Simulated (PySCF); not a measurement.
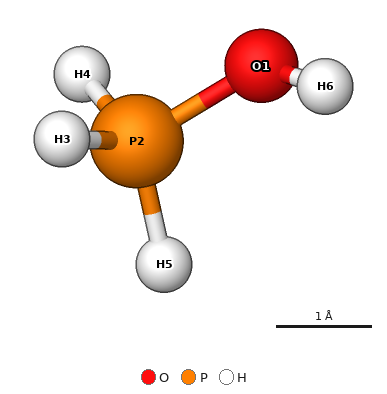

Fig. 1: The structure as given in the input (ball-and-stick view, seen at a tilt; atoms are numbered from 1 in the order of the input). Bond lengths as drawn: H–O 0.97 Å, H–P 1.37 to 1.38 Å and O–P 1.55 Å.

## PH4O (charge +1): geometry relaxation

The run: geometry relaxation of PH4O, charge +1, SMILES O[PH3+]. Method and program: PBE0-D3(BJ)/def2-SVP geometry optimisation, gas phase (PySCF 2.14.0).

Input
```
{"job": {"xc": "PBE0", "basis": "def2-SVP", "d3": "d3bj", "grid": 1, "kind": "geom"}, "charge": 1, "multiplicity": 1}
O      1.149054    -0.851328     0.372884
P     -0.068058     0.003164    -0.079815
H     -0.786810     0.426225     1.018229
H      0.539716     1.052221    -0.723393
H     -0.870729    -0.726953    -0.930767
H      1.096602    -1.685293     0.863747
```

The first line tells a small driver script what to run in PySCF; the rest is the geometry in Å.

Command:
```bash
OMP_NUM_THREADS=1 python <driver script> task.json out
```

Output
```
step   0  E = -418.30832975  max force = 0.017828
step   1  E = -418.31165716  max force = 0.003614
step   2  E = -418.31175622  max force = 0.000476
step   3  E = -418.31175741  max force = 0.000137
optimisation converged
```

Trajectory as extended XYZ (Å, eV, eV/Å), 4 frames, from step=0 to step=3
```
6
Properties=species:S:1:pos:R:3:forces:R:3 step=0 energy=-11382.74944
O     1.1490   -0.8513    0.3729    0.9167  -0.4289   0.2181
P    -0.0681    0.0032   -0.0798    0.5188  -0.5928   0.3330
H    -0.7868    0.4262    1.0182   -0.6508   0.4232   0.4364
H     0.5397    1.0522   -0.7234    0.0465   0.7762  -0.4676
H    -0.8707   -0.7269   -0.9308   -0.6892  -0.1477  -0.5434
H     1.0966   -1.6853    0.8638   -0.1421  -0.0301   0.0235
6
Properties=species:S:1:pos:R:3:forces:R:3 step=1 energy=-11382.83998
O     1.2037   -0.8878    0.3949    0.0066   0.0688  -0.0400
P    -0.0258   -0.0209   -0.0675   -0.1858   0.1099  -0.0583
H    -0.8171    0.4570    1.0100    0.1152  -0.0717  -0.1181
H     0.5222    1.0894   -0.7472   -0.0280  -0.1566   0.0950
H    -0.8982   -0.7049   -0.9546    0.1260   0.0622   0.1124
H     1.0766   -1.7162    0.8868   -0.0339  -0.0126   0.0090
6
Properties=species:S:1:pos:R:3:forces:R:3 step=2 energy=-11382.84267
O     1.2025   -0.8849    0.3946   -0.0042  -0.0125   0.0084
P    -0.0273   -0.0193   -0.0691   -0.0218   0.0245  -0.0121
H    -0.8124    0.4547    1.0047    0.0063  -0.0061  -0.0020
H     0.5262    1.0821   -0.7433    0.0047  -0.0086   0.0045
H    -0.8908   -0.7043   -0.9518    0.0079  -0.0029   0.0047
H     1.0626   -1.7116    0.8873    0.0070   0.0056  -0.0035
6
Properties=species:S:1:pos:R:3:forces:R:3 step=3 energy=-11382.84271
O     1.2009   -0.8846    0.3961   -0.0023   0.0070  -0.0028
P    -0.0281   -0.0186   -0.0700    0.0043  -0.0068   0.0049
H    -0.8137    0.4549    1.0032   -0.0011   0.0014  -0.0005
H     0.5285    1.0812   -0.7435    0.0013   0.0012  -0.0012
H    -0.8895   -0.7052   -0.9529    0.0001  -0.0001  -0.0020
H     1.0627   -1.7109    0.8893   -0.0023  -0.0026   0.0016
```

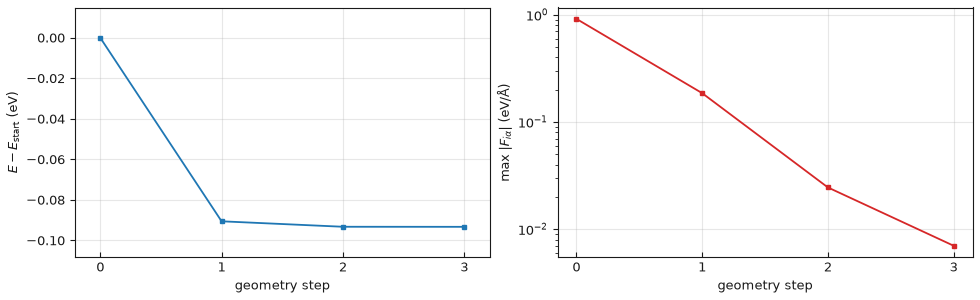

Fig. 2: Progress of the relaxation, step by step (steps are counted from 0).

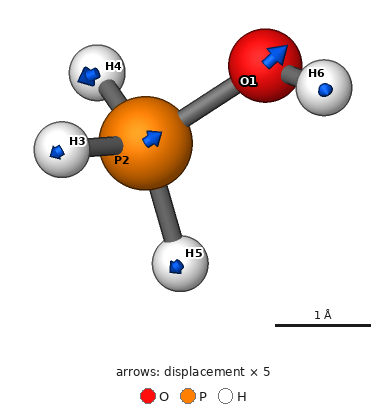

Fig. 3: The starting structure with the displacements as blue arrows, magnified 5 times (ball-and-stick view, seen at a tilt). The two geometries are laid on each other by the best rigid fit. After 3 geometry steps the energy has fallen by 0.093 eV. Largest force component: 0.92 eV/Å at the start, 0.007 eV/Å at the end. O1 moves most after the best rigid fit: 0.066 Å. Largest moves by element: O 0.066 Å, H 0.051 Å, P 0.044 Å. Among the contacts that change: P2–H3 1.379 → 1.412 Å, P2–H4 1.373 → 1.405 Å, O1–P2 1.554 → 1.574 Å. Among the angles that change: P2–O1–H6 125.3° → 120.4°, O1–P2–H4 102.1° → 105.3°, H3–P2–H5 110.5° → 107.4°. (Atoms are counted from 1 in the order of the input.)

Results in brief

| quantity | value |
| --- | --- |
| outcome | converged |
| total energy | −418.311757 hartree |
| point group | Cs |
| hardware | 1 CPU thread, shared host |
| wall time | 2 s |
| peak memory | 0.35 GiB |

Hardware: one thread of Arm Neoverse V2. The machine was shared with other jobs.
